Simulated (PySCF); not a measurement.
# GeH₃ (charge −1): single-point calculation

GeH₃, charge −1, SMILES [H][Ge-]([H])[H], computed with CCSDT(Q)/STO-3G, RHF (PySCF 2.14.0).

The geometry comes from this level: GFN2-xTB.

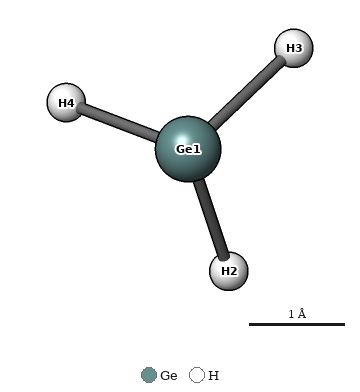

**Figure 1.** The input geometry (ball-and-stick view, seen on its broad side; atoms are numbered from 1 in the order of the input). Sticks mark near contacts.

### Results in brief

```json
{"quantity": "outcome", "value": "converged"}
{"quantity": "total energy", "value": "−2053.305969 hartree"}
{"quantity": "SCF energy", "value": "−2053.236260 hartree"}
{"quantity": "correlation energy", "value": "−0.069709 hartree"}
{"quantity": "basis functions", "value": "21"}
{"quantity": "T1 diagnostic", "value": "0.008"}
{"quantity": "HOMO of the SCF reference", "value": "2.02 eV"}
{"quantity": "LUMO of the SCF reference", "value": "18.56 eV"}
{"quantity": "hardware", "value": "1 thread of Intel Xeon (Emerald Rapids), 16 GiB of memory available, shared host"}
{"quantity": "wall time", "value": "2.1 s"}
{"quantity": "peak memory", "value": "0.12 GiB"}
```

### Remarks

Also noted for this run: dipole of an ion depends on the origin.

### Input (job.py)
```python
from pyscf import gto, cc

system = gto.M(
    atom=[
    ('Ge', (-0.007520, 0.005800, 0.768010)),
    ('H', (1.421950, -0.031460, -0.244430)),
    ('H', (-0.677460, 1.249470, -0.271720)),
    ('H', (-0.736970, -1.223820, -0.251850)),
],
    charge=-1,
    basis='sto-3g',
    max_memory=1860,
    verbose=3,
)

calc0 = system.RHF()
calc0.conv_tol = 1e-10
calc0.kernel()
if not calc0.converged:
    calc0 = calc0.newton().run(calc0.mo_coeff, calc0.mo_occ)

mycc = cc.CCSDT(calc0, frozen=9)
mycc.kernel()
e_bracket, e_q = mycc.ccsdt_q()
etot = mycc.e_tot + e_q
print('E(%s) = %.9f' % ('CCSDT(Q)', etot))
```

Launch command:
```bash
OMP_NUM_THREADS=1 python job.py
```

### Log
```
converged SCF energy = -2053.23626044014
_make_eris_incore_RCCSDT

WARN: A large `blksize` is being used, which may cause large memory consumption
      for storing contraction intermediates. If memory is sufficient, consider using
      `pyscf.cc.rccsdt_highm.RCCSDT` instead.

RCCSDT converged
E(RCCSDT) = -2053.305992156027   E_corr = -0.06973171589059317
E_corr(same-spin) = -0.000389853871272677
E_corr(oppo-spin) = -0.0693418620193205
_make_eris_incore_RCCSDT
E(CCSDT(Q)) = -2053.305969310
```

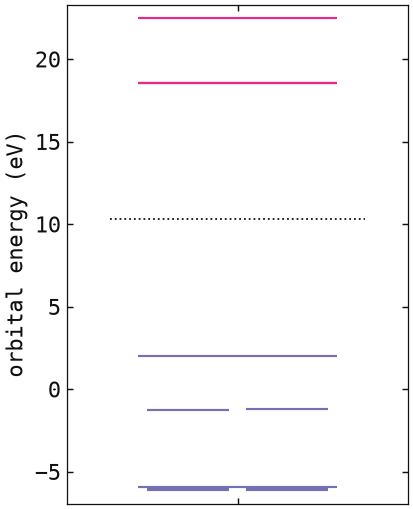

**Figure 2.** Orbital energies near the frontier (SCF reference); the dotted line parts filled from empty levels, and levels within 0.02 eV of each other stand side by side. Highest filled 2.02 eV, lowest empty 18.56 eV, 16.54 eV apart.
